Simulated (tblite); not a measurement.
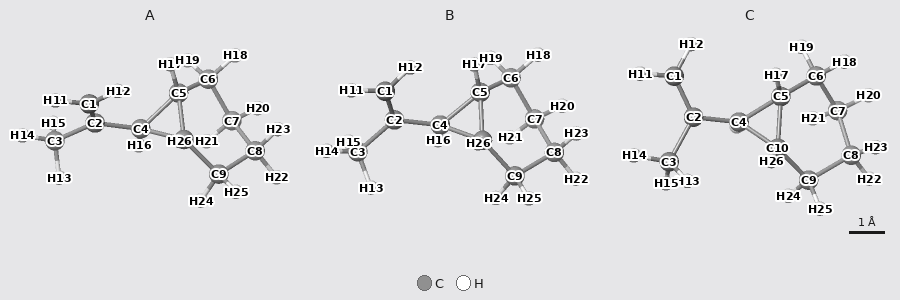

3 geometries from one relaxation of C10H16, in shuffled order. A ball-and-stick model, seen at a tilt.

Method: GFN2-xTB geometry optimisation, gas phase (tblite 0.8.0). 

Q: Order the frames from highest to lowest energy.

A: C, B, A. They are steps 0, 130, 195, at +15.4 kJ/mol, +3.99 kJ/mol relative to the last. Over 195 geometry steps the energy falls by 15.4 kJ/mol. The atom that moves furthest after the best rigid fit is H12 (2.49 Å). By element the largest moves are H 2.49 Å, C 1.43 Å. Near-neighbour distances that change, for instance: C1–H11 1.096 → 1.076 Å, C4–C10 1.532 → 1.514 Å, C4–H16 1.067 → 1.083 Å, C5–C6 1.498 → 1.512 Å. Among the angles between lasting bonds that change: C4–C10–H26 119.1° → 115.4°, C2–C4–C10 118.6° → 121.7°, C10–C4–H16 117.6° → 115.2°. Groups turn about C2–C4 by about 85°.
